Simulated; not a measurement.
# HBrCl−: geometry optimisation

Aim: relax HBrCl− at this level.

The runs use an electronic-structure code; RKS B3LYP-D4/def2-TZVPD.

**1. The system as given**

3 atoms, charge -1, spin multiplicity 1.

Atoms are counted from 1 here; the program's logs count them from 0.

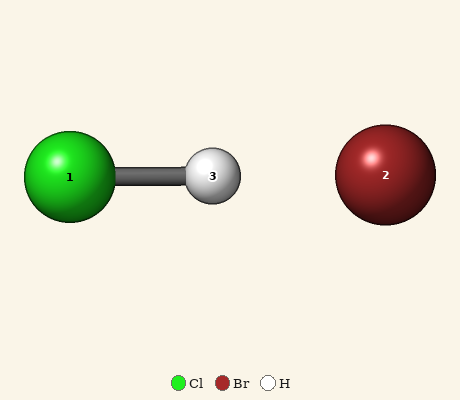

As it starts; chlorine green, bromine red, hydrogen white; atoms are numbered from 1 in the order of the file.

Coordinates:

```
Cl    0.04410    0.06285   -1.60607
Br   -0.04704   -0.06704    1.71318
H     0.00294    0.00419   -0.10711
```

**2. Relaxation**

The input, input.yaml:

```yaml
crystal:
  periodic: [false, false, false]
  atoms:
    - { symbol: Cl, position_ang: [0.044102, 0.062849, -1.60607] }
    - { symbol: Br, position_ang: [-0.04704, -0.067036, 1.713178] }
    - { symbol: H, position_ang: [0.002938, 0.004186, -0.107108] }
total_charge: -1
basis:
  gaussian: { orbitals: def2-TZVPD }
hamiltonian:
  xc: { name: B3LYP }
  dispersion: d4
output:
  forces: true
relax:
  f_tol: 0.003
  max_steps: 120
```

The run is started by

```bash
> dft run input.yaml --threads 1 --pin off --max-ram 2560MiB --backend cpu --events-out ev --progress --plain --runs-dir out
```

Output, shortened:

```text
Warning: RAYON_NUM_THREADS=1 ignored (pool sized by the plan → 1); use --threads N
[...]
Functional definition: B3LYP
[...]
803 factors; their error is unknown
[...]
mean field -82590.32330648 eV, -3035.1383997813 hartree, gradient 3.5e-6 eV, S^2 0.000000; 0 other end points of the search recorded, 0 dependent functions left out
[...]
reference -82590.32351226 eV, -3035.1384073436 hartree; 27, 27 occupied and 85, 85 virtual orbitals, 803 factors
relax step   1: F+E_penalty+E_count = -82590.39638430 eV  Δ(F+E_penalty+E_count) = +0.000e0 eV  max|allowed force component| = 3.173e-1 eV/Å  Δτ_max = 0.0000 Å  (29 SCF iters, accepted)
[...]
relax step   5: F+E_penalty+E_count = -82590.41077358 eV  Δ(F+E_penalty+E_count) = -1.040e-3 eV  max|allowed force component| = 3.897e-3 eV/Å  Δτ_max = 0.0142 Å  (32 SCF iters, accepted)
[...]
relax step   6: F+E_penalty+E_count = -82590.41077796 eV  Δ(F+E_penalty+E_count) = -4.376e-6 eV  max|allowed force component| = 1.150e-3 eV/Å  Δτ_max = 0.0013 Å  (33 SCF iters, accepted)
803 factors; their error is unknown
[...]
mean field -82590.33964161 eV, -3035.1390000865 hartree, gradient 1.4e-5 eV, S^2 0.000000; 1 other end points of the search recorded, 0 dependent functions left out
[...]
reference -82590.33984814 eV, -3035.1390076761 hartree; 27, 27 occupied and 85, 85 virtual orbitals, 803 factors
Total energy: -82590.41098448 eV, -3035.1416218885 hartree
Atom 0 at     0.043771     0.062377    -1.594079 Å, force    -0.000032    -0.000045     0.001150 eV/Å
Atom 1 at    -0.048389    -0.068958     1.762254 Å, force     0.000013     0.000018    -0.000477 eV/Å
Atom 2 at     0.004618     0.006580    -0.168175 Å, force     0.000019     0.000027    -0.000673 eV/Å
Dipole moment:    -0.001364    -0.001944     0.049667 e Å
```

It took 12 s on 1 thread of Intel Xeon 6975P-C (Granite Rapids), shared host; peak memory 0.23 GiB.

The steps of the relaxation: (the energy doesn't fall at every step)

| step | energy from step 1 (eV) | largest force component (eV/Å) |
| --- | --- | --- |
| 1 | 0.0000 | 0.3173 |
| 2 | -0.0035 | 0.2864 |
| 3 | 0.0578 | 1.6328 |
| 4 | -0.0133 | 0.1062 |
| 5 | -0.0144 | 0.0039 |
| 6 | -0.0144 | 0.0011 |

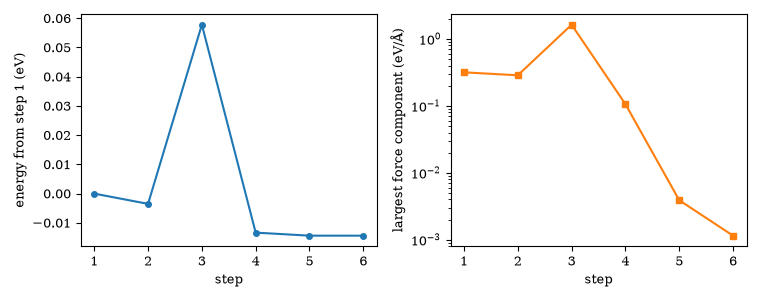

Energy and force, step by step.

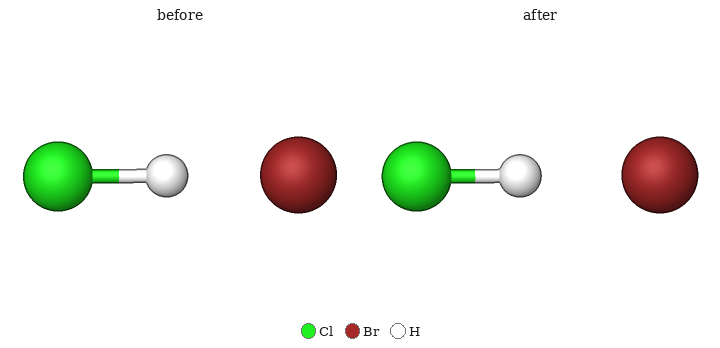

Before and after, at one scale.

The bond:

| bond | before (Å) | after (Å) | change (Å) |
| --- | --- | --- | --- |
| Cl1–H3 | 1.501 | 1.428 | -0.073 |

**3. Results**

| quantity | value |
| --- | --- |
| energy gained | 0.0144 eV |
| root mean square move | 0.046 Å |

Bond lengths: Cl1–H3 1.428 Å. No frequencies were computed here.
